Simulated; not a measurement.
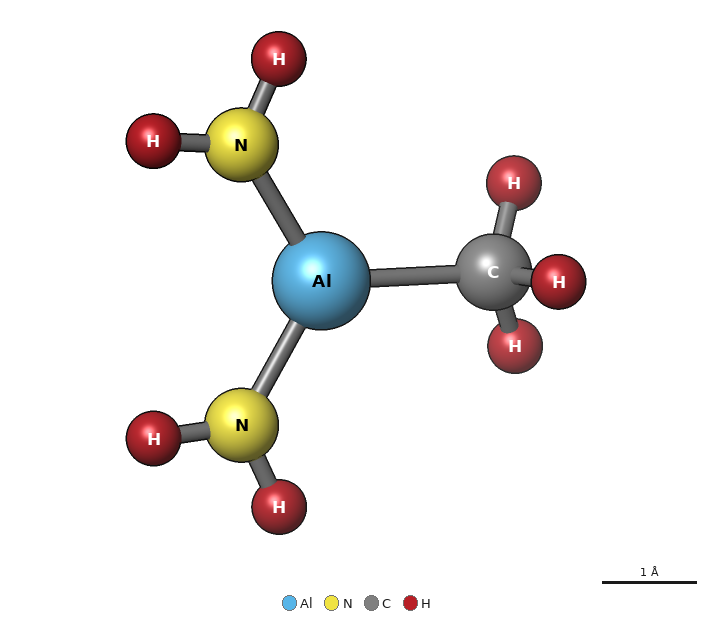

Simulated data, not a measurement (program: the program).

A ball-and-stick model of a molecule. Every bond is drawn as one stick, whatever its order.

Give the formula.

Answer. CH₇AlN₂, 11 atoms: 1 carbon, 7 hydrogen, 1 aluminium and 2 nitrogen.

Count the bonded pairs by element.

Answer. 4 N–H, 3 C–H, 2 Al–N, 1 C–Al. Sticks follow a distance rule.

Time and hardware: a run of the PBE0-D4/def2-TZVP relaxation behind this (11 atoms in its input) took 8.5 s on 4 threads of AMD EPYC 9B14. The host was shared, so the time is rough. The program was a development build.
